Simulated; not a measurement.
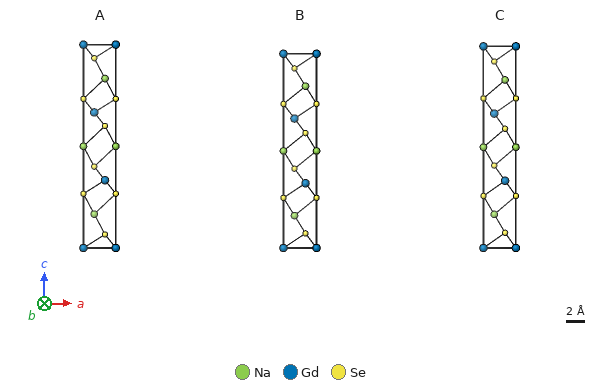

3 geometries from one relaxation of solid NaGdSe2 (built on the NaFeO2 type) (coarse preliminary run), in shuffled order. The picture is a ball-and-stick view of the conventional cell (3 times the calculation's cell), seen along the b axis. Lengths and directions refer to the drawn axes.

These are results of an electronic-structure code, DFT PBE+U, scalar-relativistic, plane waves, PAW, not measurements. Set-up: plane-wave cutoff 420 eV; k-point mesh 6 × 6 × 6; occupations gaussian; smearing width 0.05 eV; U Gd 6.0 eV; collinear spin; cell relaxed at fixed volume; force threshold 0.04 eV/Å; at most 40 steps.

Order the frames from highest to lowest energy.

A, C, B. They are steps 0, 1, 4, at +65.4 meV per atom, +8.9 meV per atom relative to the last. Over 3 accepted moves (4 points after the start) the energy falls by 65.4 meV per atom. Largest force component: 1.2 eV/Å at the start, 0.0076 eV/Å at the end. Pressure: 2.04 GPa at the start and −1.73 GPa at the end. At 1 point the geometry stayed and the basis and grid were re-selected for the new cell (energy shift of less than 0.05 meV per atom at most each time). The largest moves relative to the cell, 0.18 Å, are those of Se atoms. Gd and Na stay in place. The drawn cell changes at constant volume: a = b 4.154 → 4.251 Å (+2.3 %), c 22.622 → 21.600 Å (−4.5 %). Near-neighbour distances that change, for instance: Na–Se 3.298 → 3.153 Å, Gd–Se 2.833 → 2.942 Å. Among the angles between lasting bonds that change: Se–Na–Se 78.1° → 84.8°, Se–Na–Se 101.9° → 95.2°, Na–Se–Na 78.1° → 84.8°. The space group stays R-3m (No. 166).

The PBE+U fixed-volume relaxation behind this (4 atoms in its input) took 44 s of wall time on 2 threads of Arm Neoverse V2, with a peak memory of 0.65 GiB. The command was `dft run input.yaml --threads 2 --pin off --max-ram 2662MiB --backend cpu --events-out ev --progress --plain --runs-dir out`. The host was shared, and the program was a development build.
